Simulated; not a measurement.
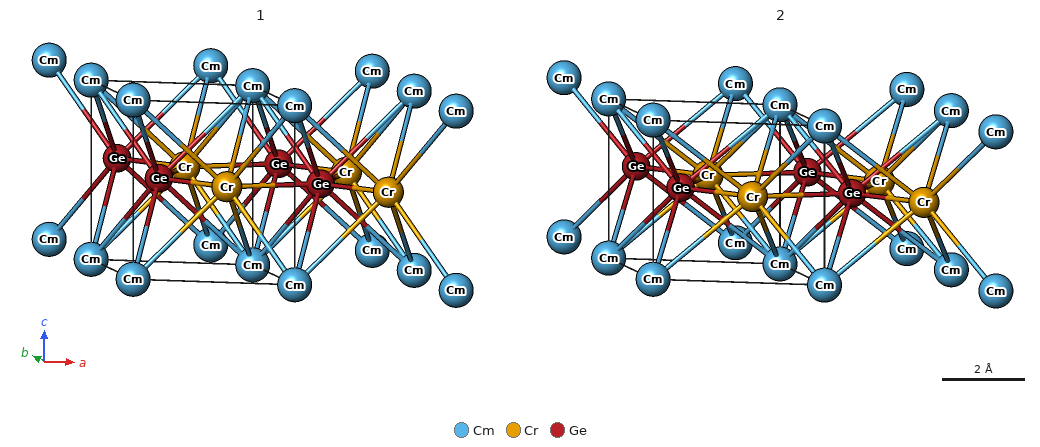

Two geometries of a crystal of CmCrGe (built on the BaPtSb type) (coarse preliminary run), drawn at one scale. One is the start of a relaxation, the other its converged end. The picture is a ball-and-stick view of the cell of the calculation, repeated 2 × 2 × 1 with one cell outlined, seen slightly off an axis.

The calculation used an electronic-structure code, DFT PBEsol, scalar-relativistic, plane waves, PAW. Set-up: plane-wave cutoff 420 eV; k-point mesh 6 × 6 × 4; occupations gaussian; smearing width 0.05 eV; collinear spin; cell relaxed at fixed volume; force threshold 0.04 eV/Å; at most 40 steps.

Q: Which geometry has the lower energy?

A: Structure 2 is the relaxed one. The atoms keep their places relative to the cell (all moves are under 0.005 Å). The drawn cell changes at constant volume: a = b 4.123 → 4.374 Å (+6.1 %), c 4.440 → 3.944 Å (−11.2 %). Near-neighbour distances that change, for instance: Cr–Ge 2.380 → 2.526 Å, Cm–Ge 3.255 → 3.204 Å, Cm–Cr 3.255 → 3.204 Å. The space group stays P-6m2 (No. 187). Over 4 accepted moves (5 points after the start) the energy falls by 86.3 meV per atom. All forces vanish by symmetry, so only the cell relaxes. The pressure goes from −1.70 to −5.98 GPa. The SCF was repeated once at an unchanged geometry on a basis and grid sized afresh for the cell, which shifted the energy by 0.8 meV per atom at most. The run may lie on a higher electronic state than the lowest, so the end point isn't shown to be the ground-state structure.

A run of the PBEsol fixed-volume relaxation behind this (3 atoms in its input) took 21 s on 4 threads of Arm Neoverse V1. Command: `dft run input.yaml --threads 4 --pin off --max-ram 4096MiB --backend cpu --events-out ev --progress --plain --runs-dir out`. The host was shared, so the time is rough. The program was a development build.
